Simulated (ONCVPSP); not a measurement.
# An ONCV potential for Sr, from input to tests

Task: generate the file, and judge it by its errors in other configurations, its logarithmic derivatives, its ghosts and its cutoff.

Method: ONCVPSP 4.0.1, PBE, scalar-relativistic.

### Step 1. Settings

Typed settings, in words:

| Property | Result |
| --- | --- |
| element | strontium (Sr, Z = 38) |
| type | optimised norm-conserving Vanderbilt (ONCV) |
| frozen core | [Ar] 3d10 |
| valence charge | 10 |
| reference configuration | 4s2 4p6 5s2 |
| partial waves | 4s+5s: rc 1.85 bohr, ncon 3, nbas 6, qcut 8.1 1/bohr, 2 projectors; 4p: rc 1.70 bohr, ncon 4, nbas 8, qcut 4.1 1/bohr, 2 projectors, debl 1.2 Ha; d scattering state at 0.13 Ha: rc 1.60 bohr, ncon 3, nbas 6, qcut 7 1/bohr, 3 projectors, debl 1 Ha |
| local potential | polynomial inside 1.45 bohr (lpopt 5, dvloc0 0 Ha) |
| core correction | Teter function, fcfact 4, rcfact 1.1 |

The nodes and maxima of the atom's own shells, from an earlier all-electron run, set the scale for the radii.

All-electron outer shells of the reference configuration (PBE, scalar-relativistic, ld1.x):

| shell | level (eV) | outermost node (bohr) | outermost maximum (bohr) |
| --- | --- | --- | --- |
| 4s | -40.90 | 0.59 | 1.19 |
| 4p | -22.82 | 0.61 | 1.33 |
| 5s | -3.53 | 1.65 | 3.72 |
| 5p | -1.28 | 1.96 | 4.83 |
| 4d | -1.28 | 0.65 | 2.12 |

### Step 2. The generation run

Sr.dat

```
# ATOM AND REFERENCE CONFIGURATION
# atsym  z   nc   nv     iexc    psfile
  Sr 38.00    6    3        4      upf
#
#   n    l    f
    1    0    2.00
    2    0    2.00
    2    1    6.00
    3    0    2.00
    3    1    6.00
    3    2   10.00
    4    0    2.00
    4    1    6.00
    5    0    2.00
#
# PSEUDOPOTENTIAL AND OPTIMIZATION
# lmax
    2
#
#   l,   rc,      ep,       ncon, nbas, qcut
    0    1.85    0.00    3    6    8.10
    1    1.70    0.00    4    8    4.10
    2    1.60    0.13    3    6    7.00
#
# LOCAL POTENTIAL
# lloc, lpopt,  rc(5),   dvloc0
    4    5    1.45    0.00
#
# VANDERBILT-KLEINMAN-BYLANDER PROJECTORs
# l, nproj, debl
    0    2    1.00
    1    2    1.20
    2    3    1.00
#
# MODEL CORE CHARGE
# icmod, fcfact, rcfact
    3    4.00    1.10
#
# LOG DERIVATIVE ANALYSIS
# epsh1, epsh2, depsh
   -3.00    5.00    0.02
#
# OUTPUT GRID
# rlmax, drl
    6.00    0.01
#
# TEST CONFIGURATIONS
# ncnf
    4
# nvcnf
#   n    l    f
    3
    4    0    2.00
    4    1    6.00
    5    0    1.00
#
    3
    4    0    2.00
    4    1    6.00
    5    0    0.00
#
    3
    4    0    2.00
    4    1    6.00
    5    0    1.50
#
    4
    4    0    2.00
    4    1    6.00
    5    0    0.00
    5    1    2.00
#
```

Command:

```bash
$ oncvpsp.x < Sr.dat > Sr.out
```

The output, Sr.out (without the consistency checks and plot data):

```text
ONCVPSP  (Optimized Norm-Conservinng Vanderbilt PSeudopotential)
scalar-relativistic version 4.0.1

#   n    l    f        energy (Ha)
    1    0    2.00    -5.8568928E+02
    2    0    2.00    -7.9306058E+01
    2    1    6.00    -7.0466507E+01
    3    0    2.00    -1.2266173E+01
    3    1    6.00    -9.4134686E+00
    3    2   10.00    -4.7044724E+00
    4    0    2.00    -1.5030625E+00
    4    1    6.00    -8.3869822E-01
    5    0    2.00    -1.2958662E-01

Reference configufation results
  iterations    20
  all-electron total energy (Ha)   -3.17949285D+03

Begin loop to  construct optimized pseudo wave functions
and semi-local pseudopoentials for all angular momenta

Calculating optimized projector #   1

 for l=   0

    Fraction of norm inside rc  0.856242
    Optimizing pswf for qcut=   8.11 a_B^-1,  ecut=  32.85 Ha
    Residual kinetic energy error=  8.23D-08 Ha

    Energy error per electron        Cutoff
         Ha          eV             Ha
         0.01000     0.27211       13.33
         0.00100     0.02721       17.65
         0.00010     0.00272       21.23
         0.00001     0.00027       24.16

Calculating optimized projector #   2

 for l=   0

    Fraction of norm inside rc  0.037196
    Optimizing pswf for qcut=   8.11 a_B^-1,  ecut=  32.85 Ha
    Residual kinetic energy error=  7.12D-09 Ha

    Energy error per electron        Cutoff
         Ha          eV             Ha
         0.01000     0.27211        8.87
         0.00100     0.02721       14.59
         0.00010     0.00272       18.97
         0.00001     0.00027       22.68

   Wellstate for l =  1  n =  5
     eigenvalue =   0.3613
     asymptotic potential =   0.8613
     half-point radius =  3.8752

Calculating optimized projector #   1

 for l=   1

    Fraction of norm inside rc  0.646199
    Optimizing pswf for qcut=   4.10 a_B^-1,  ecut=   8.41 Ha
    Residual kinetic energy error=  1.17D-03 Ha

    Energy error per electron        Cutoff
         Ha          eV             Ha
         0.01000     0.27211        5.51
         0.00100     0.02721       11.20
         0.00010     0.00272       63.08
         0.00001     0.00027       74.97

Calculating optimized projector #   2

 for l=   1

    Fraction of norm inside rc  0.116860
    Optimizing pswf for qcut=   4.10 a_B^-1,  ecut=   8.41 Ha
    Residual kinetic energy error=  6.10D-04 Ha

    Energy error per electron        Cutoff
         Ha          eV             Ha
         0.01000     0.27211        5.25
         0.00100     0.02721        7.49
         0.00010     0.00272       23.67
         0.00001     0.00027       59.00

WARNING wellstate: moderately localized bound state found for n= 4 l=  2
WARNING scattering state with energy  0.05000000
WARNING will be used for the first projector

   Wellstate for l =  2  n =  4
     eigenvalue =   0.0500
     asymptotic potential =   0.5500
     half-point radius =  3.6701

   Wellstate for l =  2  n =  5
     eigenvalue =   1.0500
     asymptotic potential =   1.5500
     half-point radius =  3.6812

   Wellstate for l =  2  n =  6
     eigenvalue =   2.0500
     asymptotic potential =   2.5500
     half-point radius =  4.0701

Calculating optimized projector #   1

 for l=   2

    Fraction of norm inside rc  0.252162
    Optimizing pswf for qcut=   7.01 a_B^-1,  ecut=  24.58 Ha
    Residual kinetic energy error=  3.03D-06 Ha

    Energy error per electron        Cutoff
         Ha          eV             Ha
         0.01000     0.27211        8.76
         0.00100     0.02721       13.12
         0.00010     0.00272       17.74
         0.00001     0.00027       22.24

Calculating optimized projector #   2

 for l=   2

    Fraction of norm inside rc  0.181197
    Optimizing pswf for qcut=   7.01 a_B^-1,  ecut=  24.58 Ha
    Residual kinetic energy error=  8.99D-05 Ha

    Energy error per electron        Cutoff
         Ha          eV             Ha
         0.01000     0.27211       10.16
         0.00100     0.02721       16.13
         0.00010     0.00272       24.18
         0.00001     0.00027       67.93

Calculating optimized projector #   3

 for l=   2

    Fraction of norm inside rc  0.115079
    Optimizing pswf for qcut=   7.01 a_B^-1,  ecut=  24.58 Ha
    Residual kinetic energy error=  8.11D-04 Ha

    Energy error per electron        Cutoff
         Ha          eV             Ha
         0.01000     0.27211       10.91
         0.00100     0.02721       17.83
         0.00010     0.00272       87.94
         0.00001     0.00027      130.44

Construct Vanderbilt / Kleinmman-Bylander projectors

B matrix Hermiticity error, ll=   0
   1   2    7.7053E-05

  Orthonormal projector coefficients  9.1934E+00  8.3037E-01

B matrix Hermiticity error, ll=   1
   1   2    1.0305E-04

  Orthonormal projector coefficients  4.9175E+00  1.4427E+00

B matrix Hermiticity error, ll=   2
   1   2    6.5648E-05
   1   3   -1.2016E-04
   2   3    5.9796E-05

  Orthonormal projector coefficients -2.9862E+01  1.5843E+00  6.2028E-01

Model core correction analysis
  based on d2Exc/dn_idn_j

d2excae - all-electron derivatives

   -3.288321D-02   -2.872908D-02   -1.928175D-03
   -2.872916D-02   -2.781512D-02   -2.876038D-03
   -1.927586D-03   -2.875022D-03   -2.721334D-02

d2excps - pseudofunction derivatives with no core correction

   -3.801461D-02   -3.183103D-02   -2.409603D-03
   -3.183184D-02   -2.950606D-02   -3.216499D-03
   -2.409154D-03   -3.215516D-03   -2.725536D-02

rms 2nd derivative error    2.336583E-03

rmatch, rhocmatch    0.9324    5.0560

Teter function model core charge with specified parameters

d2excps - pseudofunction derivatives with core correction

   -3.588105D-02   -3.030115D-02   -2.204893D-03
   -3.030193D-02   -2.839784D-02   -3.060323D-03
   -2.204424D-03   -3.059328D-03   -2.723841D-02

rms 2nd derivative error    1.269006E-03

Pseudoatom total energy  -30.832148

Diagnostic tests using Vanderbilt-Kleinman-Bylander pseudopotentials
  1 or more projectors used as specified by nproj input data

   l    rcore       rmatch      e in        delta e   norm test  slope test

   0   1.8551721   1.9114991  -1.5030625  -0.0000025   1.0000916   1.0000950
   0   1.8551721   1.9114991  -0.1295866   0.0000018   1.0000368   1.0000302

   1   1.7061314   1.7579332  -0.8386982  -0.0000057   1.0000731   1.0000895
   1   1.7061314   1.7579332   0.3613018   0.0000002   1.0002063   1.0002063

   2   1.6070621   1.6558560   0.0500000  -0.0000120   1.0001301   1.0001301
   2   1.6070621   1.6558560   1.0500000   0.0000738   1.0001116   1.0001116
   2   1.6070621   1.6558560   2.0500000   0.0001585   1.0002350   1.0002350

 Testing for bound ghosts
   n   l    E NL Schr. Eq   E Basis Diag.   E Cutoff

   1   0       -1.503065       -1.503057     37.05
   2   0       -0.129585       -0.034726     37.05

   2   1       -0.838704       -0.838219    103.85

       2                       -1.503277     99.26  WARNING - GHOST(-)
   3   2       -0.047088        0.017658     99.26

 Testing for highly-localized positive-energy ghosts
       l    <radius>/rc     E Basis Diag.   E Cutoff

       0        0.939173        7.608102     37.05  WARNING - GHOST(+)

Test configuration 0

   n   l     f        eae           eps        diff
   1   0  2.0000 -585.68928267
   2   0  2.0000  -79.30605834
   2   1  6.0000  -70.46650741
   3   0  2.0000  -12.26617313
   3   1  6.0000   -9.41346860
   3   2 10.0000   -4.70447241
   4   0  2.0000   -1.50306254   -1.50306504   -2.50D-06
   4   1  6.0000   -0.83869822   -0.83870390   -5.68D-06
   5   0  2.0000   -0.12958662   -0.12958486    1.76D-06

    Total energies and differences
      AE_ref= -3.17949285D+03  AE_tst= -3.17949285D+03  dif=  0.00D+00
      PS_ref= -3.08321484D+01  PS_tst= -3.08321484D+01  dif=  6.75D-14
      PSP excitation error= -6.75D-14

Test configuration 1

   n   l     f        eae           eps        diff
   1   0  2.0000 -585.92572356
   2   0  2.0000  -79.54203432
   2   1  6.0000  -70.70250960
   3   0  2.0000  -12.50169746
   3   1  6.0000   -9.64896397
   3   2 10.0000   -4.93992021
   4   0  2.0000   -1.73573789   -1.73571366    2.42D-05
   4   1  6.0000   -1.06992142   -1.06991768    3.74D-06
   5   0  1.0000   -0.30679261   -0.30678681    5.80D-06

    Total energies and differences
      AE_ref= -3.17949285D+03  AE_tst= -3.17927657D+03  dif=  2.16D-01
      PS_ref= -3.08321484D+01  PS_tst= -3.06158541D+01  dif=  2.16D-01
      PSP excitation error= -1.31D-05

Test configuration 2

   n   l     f        eae           eps        diff
   1   0  2.0000 -586.20863026
   2   0  2.0000  -79.82407011
   2   1  6.0000  -70.98458850
   3   0  2.0000  -12.78288192
   3   1  6.0000   -9.93009147
   3   2 10.0000   -5.22095918
   4   0  2.0000   -2.01109303   -2.01100228    9.08D-05
   4   1  6.0000   -1.34197043   -1.34193062    3.98D-05

    Total energies and differences
      AE_ref= -3.17949285D+03  AE_tst= -3.17887211D+03  dif=  6.21D-01
      PS_ref= -3.08321484D+01  PS_tst= -3.02113717D+01  dif=  6.21D-01
      PSP excitation error= -3.04D-05

Test configuration 3

   n   l     f        eae           eps        diff
   1   0  2.0000 -585.80116947
   2   0  2.0000  -79.41776390
   2   1  6.0000  -70.57822329
   3   0  2.0000  -12.37770295
   3   1  6.0000   -9.52498716
   3   2 10.0000   -4.81597225
   4   0  2.0000   -1.61349421   -1.61348686    7.34D-06
   4   1  6.0000   -0.94857998   -0.94858276   -2.78D-06
   5   0  1.5000   -0.21536477   -0.21536177    3.00D-06

    Total energies and differences
      AE_ref= -3.17949285D+03  AE_tst= -3.17940689D+03  dif=  8.60D-02
      PS_ref= -3.08321484D+01  PS_tst= -3.07461809D+01  dif=  8.60D-02
      PSP excitation error= -5.36D-06

Test configuration 4

   n   l     f        eae           eps        diff
   1   0  2.0000 -585.78507218
   2   0  2.0000  -79.40185923
   2   1  6.0000  -70.56220377
   3   0  2.0000  -12.36197576
   3   1  6.0000   -9.50922125
   3   2 10.0000   -4.80017545
   4   0  2.0000   -1.59655944   -1.59644763    1.12D-04
   4   1  6.0000   -0.93001426   -0.92994160    7.27D-05
   5   1  2.0000   -0.08343267   -0.08343067    2.00D-06

    Total energies and differences
      AE_ref= -3.17949285D+03  AE_tst= -3.17931988D+03  dif=  1.73D-01
      PS_ref= -3.08321484D+01  PS_tst= -3.06591730D+01  dif=  1.73D-01
      PSP excitation error=  1.23D-06
```

Run time: 3.6 s. Hardware: 1 thread, shared host.

The projector energies used in the d channel were 0.050, 1.050, 2.050 Ha; the program set a typed value aside.

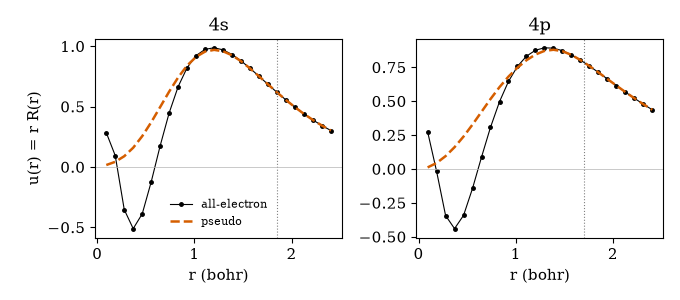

All-electron and pseudo partial waves (4s, 4p), with the matching radii dotted. The curves join 26 sampled radii, too few to resolve the innermost nodes.

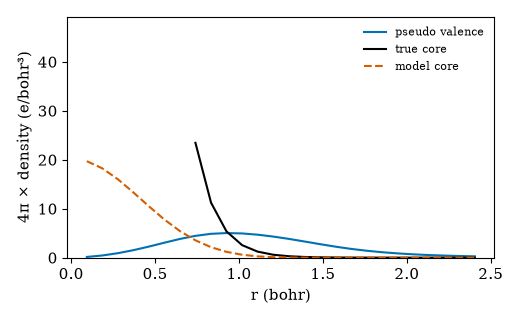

Valence density, true core and model core. The true core is left out near the nucleus, where the program caps it.

### Step 3. Transferability, from the output's test configurations

The tests as a table, with energies relative to 4s2 4p6 5s2.

```csv
valence configuration,charge,ΔE all-electron (eV),error AE − PS (meV)
4s2 4p6 5s1,+1,5.885,-0.4
4s2 4p6 5s0,+2,16.891,-0.8
4s2 4p6 5s1.5,+0.5,2.339,-0.1
4s2 4p6 5s0 5p2,0,4.707,0.0
```

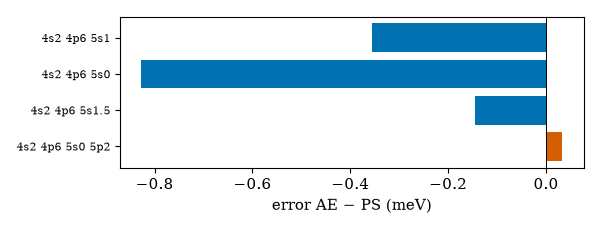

Error of the potential in each test configuration.

### Step 4. Scattering by logarithmic derivatives

Taken from the files of the generation run. The phase is arctan(r·R′/R) of the radial function R, unwrapped, with energies in Ha. A pole is an energy at which the radial function vanishes at the test radius. The pseudo phase is shifted by a multiple of π to meet the all-electron one at the reference energy. Levels narrower than the energy grid can be missing from the poles. n/a: a narrow level or a reset projector energy made the automatic matching unsafe. The last column is the largest difference on the grid between −0.5 and +0.5 Ha.

```tsv
channel	radius (bohr)	reference (Ha)	poles AE	poles PS	window around the reference with phases within 0.05 rad (Ha)	largest difference near zero (rad)
s	1.88	-0.13	-0.82	-0.82	the whole range	0.000
p	1.73	-0.84	0.63	0.63	below 3.6	0.000
d	1.63	0.05	2.87	2.87	n/a	n/a
```

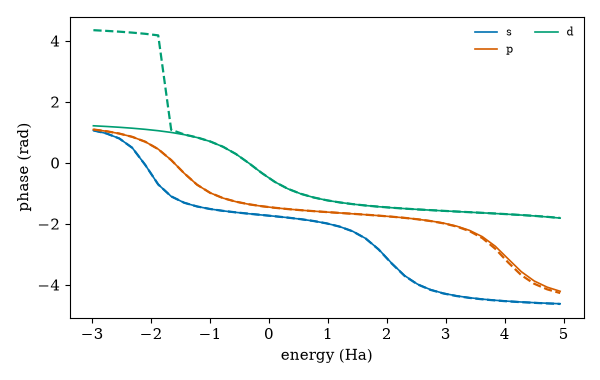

All-electron (solid) and pseudo (dashed) phases against energy.

### Step 5. Plane-wave cutoff and ghosts

From the same output: the cutoffs (Ha) at which the residual kinetic energy of the hardest occupied pseudo-wave falls to 1 and 0.1 mHa per electron are 18 Ha and 63 Ha.

The program's own ghost test: GHOST(-) flagged for d at -40.9 eV; GHOST(+) flagged for s at 207.0 eV.

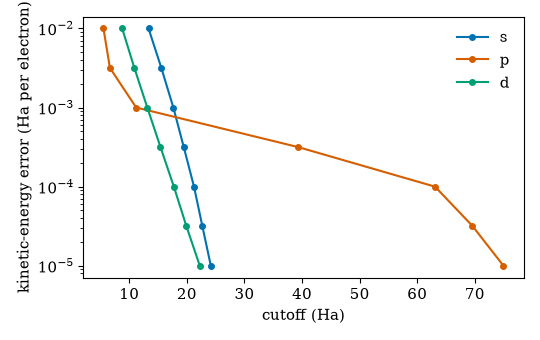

Convergence profile of the first projector's wave in each channel.

### Step 6. Results

| quantity | value |
| --- | --- |
| cutoffs for 1 and 0.1 mHa per electron, occupied waves | 18 Ha and 63 Ha |
| bound ghosts | d at -40.91 eV |
| GHOST(+) flags | s at 207 eV |
| largest test error (AE − PS) | -0.8 meV, for 4s2 4p6 5s0 |
| largest phase difference near zero energy, channels read | 0.000 rad |
| rms error of d²Exc/dn², without and with the model core | 2.34 and 1.27 mHa |
| projector energies reset by the program | d: 0.050, 1.050, 2.050 Ha |

In words: A bound ghost (d) makes it unfit for use: electrons can fall into a state that the atom doesn't have. The worst unpolarised test, 4s2 4p6 5s0, is off by 0.8 meV on 16.9 eV; by total energies transferability rates as very good. Atomic tests can pass in spite of a ghost, since they solve only for the levels asked. The potential is of middling hardness: the looser tolerance needs 18 Ha. The tighter tolerance needs 63 Ha, and converged work needs a cutoff nearer that. At the looser tolerance the 4s wave is the slowest; 5s needs 15 Ha. Near zero energy the phases of the channels with partial waves that could be evaluated agree within 0.001 rad. The program also flags highly localised states, GHOST(+) (s). All of this concerns the isolated atom, not yet a solid.
